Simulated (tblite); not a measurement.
**Geometry relaxation of C₅H₉NOSi (part 1 of 2)**

- system: C₅H₉NOSi
- method: GFN2-xTB geometry optimisation, gas phase (tblite 0.8.0)

It belongs to a series of runs on one base structure; here: H2 added to a C-C multiple bond.

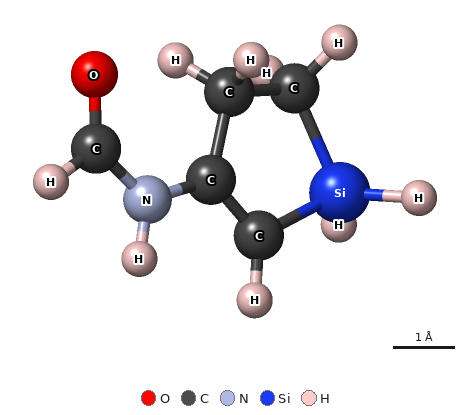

**Figure 1.** The input geometry (ball-and-stick view, seen at a tilt). Bond lengths as drawn: C–C 1.33 to 1.56 Å, C–H 1.09 to 1.11 Å, C–N 1.36 to 1.38 Å, C–O 1.23 Å, C–Si 1.86 to 1.90 Å, H–N 1.01 Å and H–Si 1.47 to 1.48 Å.

Input:
```
{"job": {"kind": "relax", "xc": "GFN2-xTB", "basis": "xTB"}, "charge": 0, "multiplicity": 1}
O      2.483100    -1.256700     1.438300
C      2.718900    -0.725300     0.353700
N      1.869400    -0.086800    -0.490300
C      0.510400     0.109100    -0.328000
C     -0.205500     0.796500    -1.210200
Si    -1.997400     0.926500    -0.742100
C     -1.755000    -0.271300     0.706300
C     -0.221200    -0.444500     0.895700
H      3.754600    -0.728400    -0.042500
H      2.267500     0.304100    -1.329800
H      0.152600     1.259300    -2.125100
H     -2.332600     2.297100    -0.287500
H     -2.897900     0.390200    -1.778700
H     -2.218900     0.095000     1.624900
H     -2.217100    -1.228500     0.459400
H      0.095700     0.086900     1.804600
H     -0.013600    -1.511100     1.041400
```

The first line tells a small driver script what to run in tblite; the rest is the geometry in Å.

Run on 1 CPU thread, shared host.

Run as:
```bash
OMP_NUM_THREADS=1 python <driver script> task.json out
```

What the program printed:
```
step      E/eV     max force
  0    -652.67861    2.027
  1    -652.71367    2.277
  2    -652.75265    0.445
  3    -652.76566    0.400
  4    -652.78431    0.476
  5    -652.79156    0.211
  6    -652.79914    0.253
  7    -652.80526    0.251
  8    -652.80948    0.138
  9    -652.81087    0.086
 10    -652.81142    0.065
 11    -652.81189    0.058
 12    -652.81240    0.056
 13    -652.81281    0.044
 14    -652.81309    0.034
 15    -652.81329    0.034
 16    -652.81346    0.041
 17    -652.81361    0.042
 18    -652.81373    0.032
 19    -652.81382    0.021
 20    -652.81388    0.024
 21    -652.81394    0.018
 22    -652.81398    0.016
 23    -652.81402    0.014
 24    -652.81405    0.018
 25    -652.81410    0.018
 26    -652.81415    0.018
 27    -652.81419    0.014
 28    -652.81421    0.011
 29    -652.81422    0.008
```

Trajectory as extended XYZ (Å, eV, eV/Å), 30 frames, from step=0 to step=29:
```
17
Properties=species:S:1:pos:R:3:forces:R:3 step=0 energy=-652.67861
O     2.4831   -1.2567    1.4383    0.0460   0.9350  -1.7980
C     2.7189   -0.7253    0.3537    0.0300  -0.8010   1.5520
N     1.8694   -0.0868   -0.4903    0.4350  -0.4560   0.6220
C     0.5104    0.1091   -0.3280   -0.5140  -0.2700   0.7250
C    -0.2055    0.7965   -1.2102   -0.4810   0.4640  -0.6820
Si   -1.9974    0.9265   -0.7421   -0.2770   0.2240   0.0470
C    -1.7550   -0.2713    0.7063    0.2720   0.0910   0.1190
C    -0.2212   -0.4445    0.8957   -0.3310   0.0520  -0.3470
H     3.7546   -0.7284   -0.0425   -0.0900   0.0540  -0.0800
H     2.2675    0.3041   -1.3298    0.0000   0.0570  -0.1100
H     0.1526    1.2593   -2.1251    0.3930  -0.2530   0.3180
H    -2.3326    2.2971   -0.2875   -0.0780  -0.2320  -0.1740
H    -2.8979    0.3902   -1.7787    0.0190   0.1760   0.1170
H    -2.2189    0.0950    1.6249    0.1000  -0.2070  -0.0960
H    -2.2171   -1.2285    0.4594    0.0930   0.0350   0.1780
H     0.0957    0.0869    1.8046    0.1030  -0.1490  -0.3410
H    -0.0136   -1.5111    1.0414    0.2790   0.2800  -0.0500
17
Properties=species:S:1:pos:R:3:forces:R:3 step=1 energy=-652.71367
O     2.4837   -1.2433    1.4126   -0.6830  -0.8060   1.7420
C     2.7194   -0.7367    0.3759    0.7410   0.9190  -1.9470
N     1.8757   -0.0933   -0.4814    0.0040  -0.1590   0.2650
C     0.5031    0.1053   -0.3177   -0.3910   0.2790  -0.2980
C    -0.2124    0.8032   -1.2199   -0.0390  -0.2430   0.3560
Si   -2.0014    0.9297   -0.7414   -0.1530   0.1150   0.0200
C    -1.7511   -0.2701    0.7080    0.0580   0.0430  -0.0270
C    -0.2259   -0.4438    0.8908   -0.2070  -0.0020  -0.0750
H     3.7533   -0.7276   -0.0437   -0.0350   0.0420  -0.0740
H     2.2675    0.3049   -1.3314   -0.1190  -0.1180   0.2470
H     0.1582    1.2557   -2.1205    0.4760  -0.0940   0.0220
H    -2.3337    2.2938   -0.2900   -0.1210  -0.1210  -0.1240
H    -2.8977    0.3927   -1.7770   -0.0320   0.1520   0.0930
H    -2.2175    0.0920    1.6235    0.0800  -0.1570  -0.0070
H    -2.2158   -1.2280    0.4620    0.1070   0.0670   0.1620
H     0.0972    0.0848    1.7997    0.0790  -0.1220  -0.3010
H    -0.0097   -1.5071    1.0407    0.2360   0.2060  -0.0550
17
Properties=species:S:1:pos:R:3:forces:R:3 step=2 energy=-652.75265
O     2.4779   -1.2476    1.4224   -0.1620   0.0580  -0.0680
C     2.7259   -0.7311    0.3636    0.1450  -0.0860   0.1420
N     1.8770   -0.0961   -0.4772   -0.2460   0.0820  -0.0650
C     0.4981    0.1069   -0.3181   -0.1080   0.1140  -0.1470
C    -0.2142    0.8024   -1.2189   -0.0250  -0.1320   0.1770
Si   -2.0035    0.9314   -0.7411   -0.1340   0.0520   0.0370
C    -1.7497   -0.2694    0.7081   -0.0270   0.0360  -0.0570
C    -0.2287   -0.4437    0.8891   -0.1250   0.0120  -0.0630
H     3.7527   -0.7271   -0.0446    0.1140   0.0270  -0.1000
H     2.2664    0.3040   -1.3295   -0.1480  -0.1260   0.2700
H     0.1636    1.2541   -2.1194    0.4260  -0.1090   0.0670
H    -2.3350    2.2920   -0.2916   -0.1290  -0.0610  -0.1050
H    -2.8979    0.3945   -1.7758   -0.0480   0.1400   0.0700
H    -2.2165    0.0900    1.6232    0.0660  -0.1310   0.0260
H    -2.2146   -1.2273    0.4639    0.0940   0.0530   0.1410
H     0.0982    0.0833    1.7961    0.0820  -0.0930  -0.2620
H    -0.0067   -1.5044    1.0400    0.2260   0.1660  -0.0630
17
Properties=species:S:1:pos:R:3:forces:R:3 step=3 energy=-652.76566
O     2.4737   -1.2471    1.4226   -0.0520   0.0970  -0.1750
C     2.7302   -0.7315    0.3636   -0.1470  -0.0570   0.1850
N     1.8739   -0.0960   -0.4765   -0.1410  -0.0250   0.0930
C     0.4945    0.1089   -0.3199    0.0640  -0.0860   0.1010
C    -0.2155    0.8006   -1.2164   -0.1140   0.0900  -0.1470
Si   -2.0065    0.9329   -0.7404   -0.0640   0.0040   0.0250
C    -1.7495   -0.2686    0.7073   -0.0610   0.0360  -0.0350
C    -0.2318   -0.4434    0.8873   -0.0300   0.0280  -0.1100
H     3.7543   -0.7265   -0.0465    0.1230   0.0180  -0.0820
H     2.2638    0.3018   -1.3248   -0.0990  -0.0560   0.1280
H     0.1722    1.2517   -2.1177    0.3400  -0.1440   0.1550
H    -2.3375    2.2903   -0.2939   -0.1400   0.0010  -0.0800
H    -2.8987    0.3974   -1.7743   -0.0720   0.1200   0.0400
H    -2.2151    0.0872    1.6234    0.0500  -0.1000   0.0520
H    -2.2126   -1.2262    0.4669    0.0610   0.0060   0.1050
H     0.0999    0.0812    1.7906    0.0850  -0.0360  -0.1840
H    -0.0021   -1.5008    1.0388    0.1970   0.1030  -0.0700
17
Properties=species:S:1:pos:R:3:forces:R:3 step=4 energy=-652.78431
O     2.4639   -1.2451    1.4215    0.1420   0.0970  -0.2330
C     2.7344   -0.7313    0.3636   -0.3880  -0.0740   0.2660
N     1.8669   -0.0985   -0.4700   -0.0090  -0.0340   0.0760
C     0.4890    0.1095   -0.3187   -0.0090  -0.0430  -0.0030
C    -0.2220    0.8010   -1.2178    0.0820   0.0300  -0.0870
Si   -2.0135    0.9359   -0.7386    0.0820  -0.0690  -0.0270
C    -1.7502   -0.2660    0.7055   -0.0840   0.0090   0.0090
C    -0.2382   -0.4421    0.8805    0.1340   0.0070  -0.0850
H     3.7595   -0.7248   -0.0518    0.0040   0.0050   0.0010
H     2.2570    0.2970   -1.3143   -0.0510   0.0310  -0.0420
H     0.1962    1.2433   -2.1101    0.2120  -0.0970   0.1200
H    -2.3455    2.2872   -0.3001   -0.1640   0.1310  -0.0200
H    -2.9020    0.4058   -1.7704   -0.1360   0.0690  -0.0270
H    -2.2113    0.0795    1.6250    0.0120  -0.0190   0.1150
H    -2.2077   -1.2243    0.4748   -0.0180  -0.0970   0.0150
H     0.1051    0.0767    1.7761    0.0810   0.0940   0.0030
H     0.0113   -1.4916    1.0348    0.1110  -0.0390  -0.0800
17
Properties=species:S:1:pos:R:3:forces:R:3 step=5 energy=-652.79156
O     2.4613   -1.2440    1.4200    0.1160  -0.0170  -0.0070
C     2.7312   -0.7312    0.3652   -0.1990  -0.0150   0.0700
N     1.8637   -0.1000   -0.4663   -0.0310   0.0240  -0.0230
C     0.4854    0.1101   -0.3197    0.0800  -0.1120   0.0710
C    -0.2226    0.8005   -1.2181    0.0530   0.0880  -0.1640
Si   -2.0151    0.9361   -0.7383    0.0960  -0.0310  -0.0510
C    -1.7518   -0.2648    0.7048   -0.0300  -0.0420   0.0510
C    -0.2388   -0.4416    0.8765    0.1150   0.0020  -0.0220
H     3.7614   -0.7240   -0.0540   -0.1350   0.0060   0.0570
H     2.2532    0.2954   -1.3102   -0.0300   0.0450  -0.0730
H     0.2102    1.2384   -2.1053    0.1530  -0.0670   0.0880
H    -2.3517    2.2880   -0.3031   -0.1490   0.1210  -0.0150
H    -2.9056    0.4105   -1.7692   -0.1410   0.0520  -0.0420
H    -2.2094    0.0758    1.6276    0.0050   0.0070   0.1130
H    -2.2059   -1.2251    0.4785   -0.0410  -0.1080  -0.0130
H     0.1087    0.0764    1.7699    0.0690   0.1220   0.0440
H     0.0189   -1.4883    1.0318    0.0690  -0.0770  -0.0830
17
Properties=species:S:1:pos:R:3:forces:R:3 step=6 energy=-652.79914
O     2.4601   -1.2440    1.4201    0.0640  -0.0950   0.1580
C     2.7259   -0.7312    0.3672   -0.0230   0.0460  -0.1120
N     1.8588   -0.1001   -0.4641    0.0410  -0.0050  -0.0090
C     0.4834    0.1088   -0.3199   -0.0060  -0.0220  -0.0320
C    -0.2222    0.8012   -1.2210    0.0670   0.0010  -0.0200
Si   -2.0152    0.9362   -0.7390    0.0690   0.0370  -0.0620
C    -1.7537   -0.2647    0.7052    0.0490  -0.0860   0.0780
C    -0.2378   -0.4410    0.8722    0.0520  -0.0300   0.0890
H     3.7602   -0.7230   -0.0550   -0.2360   0.0100   0.0910
H     2.2483    0.2941   -1.3067    0.0040   0.0710  -0.1310
H     0.2286    1.2319   -2.0989    0.1190   0.0040  -0.0220
H    -2.3613    2.2910   -0.3068   -0.1140   0.0530  -0.0250
H    -2.9124    0.4167   -1.7687   -0.1210   0.0420  -0.0320
H    -2.2072    0.0720    1.6326    0.0130   0.0190   0.0720
H    -2.2047   -1.2280    0.4823   -0.0440  -0.0800  -0.0270
H     0.1139    0.0782    1.7639    0.0450   0.1150   0.0530
H     0.0285   -1.4862    1.0268    0.0200  -0.0820  -0.0700
17
Properties=species:S:1:pos:R:3:forces:R:3 step=7 energy=-652.80526
O     2.4611   -1.2451    1.4214    0.0000  -0.1180   0.2210
C     2.7201   -0.7311    0.3684    0.1230   0.0400  -0.1440
N     1.8557   -0.1004   -0.4624    0.0370   0.0370  -0.1000
C     0.4814    0.1076   -0.3212    0.0010  -0.0160  -0.0050
C    -0.2201    0.8014   -1.2232    0.0320  -0.0040  -0.0010
Si   -2.0138    0.9368   -0.7409    0.0060   0.0650  -0.0330
C    -1.7545   -0.2662    0.7071    0.0870  -0.0840   0.0640
C    -0.2356   -0.4412    0.8707   -0.0060  -0.0400   0.1290
H     3.7546   -0.7219   -0.0541   -0.2270   0.0130   0.0790
H     2.2444    0.2947   -1.3066    0.0040   0.0430  -0.0790
H     0.2459    1.2269   -2.0943    0.0740   0.0430  -0.0770
H    -2.3714    2.2946   -0.3102   -0.0710  -0.0260  -0.0410
H    -2.9204    0.4225   -1.7690   -0.0750   0.0450  -0.0010
H    -2.2052    0.0694    1.6381    0.0280   0.0100   0.0110
H    -2.2046   -1.2319    0.4848   -0.0260  -0.0260  -0.0200
H     0.1190    0.0822    1.7602    0.0230   0.0770   0.0370
H     0.0365   -1.4862    1.0214   -0.0110  -0.0600  -0.0410
17
Properties=species:S:1:pos:R:3:forces:R:3 step=8 energy=-652.80948
O     2.4629   -1.2471    1.4244   -0.0370  -0.0590   0.1190
C     2.7162   -0.7314    0.3694    0.1000   0.0120  -0.0670
N     1.8541   -0.0997   -0.4635    0.0270  -0.0050  -0.0350
C     0.4804    0.1060   -0.3219   -0.0160   0.0260  -0.0230
C    -0.2178    0.8019   -1.2255    0.0150  -0.0240   0.0400
Si   -2.0125    0.9382   -0.7428   -0.0310   0.0410   0.0070
C    -1.7537   -0.2689    0.7096    0.0790  -0.0390   0.0170
C    -0.2336   -0.4422    0.8719   -0.0220  -0.0340   0.0990
H     3.7465   -0.7209   -0.0520   -0.1150   0.0110   0.0350
H     2.2415    0.2960   -1.3082    0.0180   0.0290  -0.0610
H     0.2601    1.2239   -2.0921    0.0290   0.0560  -0.0880
H    -2.3806    2.2970   -0.3135   -0.0370  -0.0760  -0.0480
H    -2.9280    0.4278   -1.7692   -0.0290   0.0490   0.0320
H    -2.2032    0.0676    1.6425    0.0400  -0.0050  -0.0390
H    -2.2052   -1.2355    0.4861    0.0000   0.0240  -0.0060
H     0.1234    0.0869    1.7584    0.0060   0.0260   0.0200
H     0.0423   -1.4876    1.0165   -0.0260  -0.0310  -0.0010
17
Properties=species:S:1:pos:R:3:forces:R:3 step=9 energy=-652.81087
O     2.4635   -1.2482    1.4261   -0.0410  -0.0130   0.0320
C     2.7155   -0.7318    0.3698    0.0250  -0.0100   0.0110
N     1.8544   -0.0997   -0.4644    0.0120  -0.0020  -0.0380
C     0.4803    0.1056   -0.3221    0.0030   0.0120   0.0070
C    -0.2166    0.8020   -1.2260    0.0030   0.0000   0.0070
Si   -2.0122    0.9391   -0.7434   -0.0200  -0.0010   0.0240
C    -1.7521   -0.2705    0.7107    0.0440  -0.0020  -0.0150
C    -0.2328   -0.4431    0.8741    0.0000  -0.0130   0.0320
H     3.7420   -0.7205   -0.0505   -0.0150   0.0070   0.0020
H     2.2412    0.2973   -1.3104    0.0050   0.0000  -0.0050
H     0.2642    1.2241   -2.0930   -0.0030   0.0350  -0.0450
H    -2.3840    2.2967   -0.3152   -0.0310  -0.0680  -0.0420
H    -2.9309    0.4301   -1.7689   -0.0140   0.0490   0.0410
H    -2.2019    0.0673    1.6432    0.0380  -0.0110  -0.0430
H    -2.2055   -1.2363    0.4861    0.0130   0.0340   0.0000
H     0.1247    0.0891    1.7589    0.0020   0.0000   0.0130
H     0.0432   -1.4891    1.0150   -0.0210  -0.0170   0.0200
17
Properties=species:S:1:pos:R:3:forces:R:3 step=10 energy=-652.81142
O     2.4632   -1.2488    1.4271   -0.0340   0.0130  -0.0190
C     2.7156   -0.7322    0.3702   -0.0260  -0.0120   0.0340
N     1.8550   -0.0998   -0.4654   -0.0020  -0.0170   0.0020
C     0.4805    0.1056   -0.3219    0.0130   0.0100   0.0010
C    -0.2161    0.8021   -1.2262    0.0040   0.0080  -0.0030
Si   -2.0124    0.9392   -0.7431    0.0050  -0.0250   0.0180
C    -1.7508   -0.2710    0.7107    0.0210   0.0140  -0.0240
C    -0.2325   -0.4436    0.8754    0.0210  -0.0010  -0.0070
H     3.7403   -0.7203   -0.0499    0.0270   0.0010  -0.0050
H     2.2414    0.2978   -1.3115    0.0060  -0.0050   0.0020
H     0.2646    1.2250   -2.0943   -0.0170   0.0160  -0.0100
H    -2.3853    2.2953   -0.3163   -0.0350  -0.0440  -0.0320
H    -2.9318    0.4315   -1.7681   -0.0160   0.0430   0.0370
H    -2.2010    0.0672    1.6425    0.0300  -0.0070  -0.0300
H    -2.2055   -1.2359    0.4859    0.0150   0.0250  -0.0010
H     0.1249    0.0898    1.7597    0.0020  -0.0100   0.0110
H     0.0427   -1.4900    1.0152   -0.0140  -0.0090   0.0260
17
Properties=species:S:1:pos:R:3:forces:R:3 step=11 energy=-652.81189
O     2.4620   -1.2490    1.4278   -0.0260   0.0240  -0.0410
C     2.7154   -0.7325    0.3709   -0.0460  -0.0090   0.0350
N     1.8554   -0.1002   -0.4660   -0.0050  -0.0160   0.0100
C     0.4810    0.1059   -0.3218    0.0180   0.0010   0.0010
C    -0.2158    0.8024   -1.2263    0.0060   0.0170  -0.0150
Si   -2.0124    0.9388   -0.7425    0.0280  -0.0350   0.0030
C    -1.7493   -0.2712    0.7103    0.0050   0.0170  -0.0200
C    -0.2318   -0.4440    0.8764    0.0330   0.0090  -0.0350
H     3.7395   -0.7201   -0.0496    0.0420  -0.0040  -0.0010
H     2.2418    0.2980   -1.3123    0.0030  -0.0140   0.0180
H     0.2646    1.2261   -2.0955   -0.0300   0.0000   0.0200
H    -2.3870    2.2933   -0.3179   -0.0390  -0.0150  -0.0190
H    -2.9329    0.4335   -1.7666   -0.0210   0.0320   0.0270
H    -2.1995    0.0669    1.6413    0.0200   0.0010  -0.0090
H    -2.2051   -1.2351    0.4858    0.0150   0.0080  -0.0050
H     0.1252    0.0900    1.7604    0.0030  -0.0160   0.0080
H     0.0420   -1.4909    1.0158   -0.0060  -0.0010   0.0260
17
Properties=species:S:1:pos:R:3:forces:R:3 step=12 energy=-652.81240
O     2.4600   -1.2492    1.4283   -0.0180   0.0250  -0.0440
C     2.7147   -0.7329    0.3717   -0.0400  -0.0020   0.0140
N     1.8556   -0.1010   -0.4667   -0.0060  -0.0130   0.0200
C     0.4815    0.1063   -0.3218    0.0190  -0.0060  -0.0060
C    -0.2152    0.8029   -1.2266    0.0080   0.0150  -0.0120
Si   -2.0120    0.9379   -0.7419    0.0410  -0.0260  -0.0180
C    -1.7473   -0.2711    0.7096   -0.0040   0.0110  -0.0070
C    -0.2306   -0.4443    0.8767    0.0320   0.0130  -0.0440
H     3.7391   -0.7199   -0.0491    0.0350  -0.0100   0.0120
H     2.2420    0.2980   -1.3125    0.0080  -0.0160   0.0190
H     0.2648    1.2272   -2.0964   -0.0360  -0.0080   0.0360
H    -2.3902    2.2907   -0.3202   -0.0380   0.0110  -0.0040
H    -2.9349    0.4367   -1.7644   -0.0280   0.0160   0.0120
H    -2.1974    0.0665    1.6400    0.0080   0.0130   0.0120
H    -2.2043   -1.2341    0.4856    0.0140  -0.0100  -0.0120
H     0.1258    0.0901    1.7611    0.0040  -0.0210   0.0010
H     0.0415   -1.4918    1.0168    0.0020   0.0090   0.0200
17
Properties=species:S:1:pos:R:3:forces:R:3 step=13 energy=-652.81281
O     2.4575   -1.2491    1.4285   -0.0120   0.0150  -0.0240
C     2.7137   -0.7332    0.3724   -0.0120   0.0040  -0.0100
N     1.8555   -0.1019   -0.4669    0.0020  -0.0030   0.0090
C     0.4821    0.1067   -0.3221    0.0130  -0.0120  -0.0080
C    -0.2145    0.8035   -1.2270    0.0070   0.0070  -0.0010
Si   -2.0110    0.9368   -0.7417    0.0300  -0.0030  -0.0290
C    -1.7456   -0.2709    0.7088   -0.0070   0.0010   0.0060
C    -0.2290   -0.4444    0.8763    0.0160   0.0100  -0.0310
H     3.7391   -0.7199   -0.0485    0.0160  -0.0140   0.0260
H     2.2421    0.2976   -1.3123    0.0130  -0.0160   0.0150
H     0.2652    1.2278   -2.0965   -0.0320  -0.0050   0.0300
H    -2.3942    2.2886   -0.3226   -0.0320   0.0220   0.0050
H    -2.9374    0.4401   -1.7622   -0.0300   0.0000  -0.0010
H    -2.1953    0.0662    1.6391    0.0010   0.0200   0.0240
H    -2.2033   -1.2334    0.4855    0.0140  -0.0210  -0.0150
H     0.1265    0.0897    1.7613    0.0060  -0.0210  -0.0070
H     0.0415   -1.4923    1.0178    0.0080   0.0160   0.0110
17
Properties=species:S:1:pos:R:3:forces:R:3 step=14 energy=-652.81309
O     2.4556   -1.2488    1.4284   -0.0100   0.0020  -0.0010
C     2.7128   -0.7333    0.3727    0.0130   0.0040  -0.0200
N     1.8554   -0.1025   -0.4670    0.0090   0.0040  -0.0010
C     0.4827    0.1067   -0.3226    0.0060  -0.0130  -0.0080
C    -0.2139    0.8039   -1.2271    0.0040  -0.0030   0.0120
Si   -2.0099    0.9361   -0.7421    0.0050   0.0180  -0.0250
C    -1.7444   -0.2708    0.7084   -0.0060  -0.0040   0.0110
C    -0.2278   -0.4443    0.8755   -0.0040   0.0020  -0.0080
H     3.7392   -0.7201   -0.0475    0.0010  -0.0140   0.0310
H     2.2424    0.2970   -1.3118    0.0190  -0.0100   0.0010
H     0.2653    1.2281   -2.0960   -0.0210   0.0050   0.0100
H    -2.3977    2.2875   -0.3243   -0.0220   0.0190   0.0080
H    -2.9399    0.4426   -1.7606   -0.0270  -0.0100  -0.0070
H    -2.1937    0.0663    1.6390   -0.0010   0.0200   0.0210
H    -2.2023   -1.2333    0.4851    0.0140  -0.0200  -0.0140
H     0.1273    0.0892    1.7613    0.0080  -0.0160  -0.0110
H     0.0418   -1.4923    1.0187    0.0120   0.0160   0.0020
```

The GFN2-xTB geometry optimisation behind this (17 atoms in its input) took 0.16 s on one thread of Intel Xeon 6975P-C, with a peak memory of 0.18 GiB. The machine was shared with other jobs, which can slow a run.
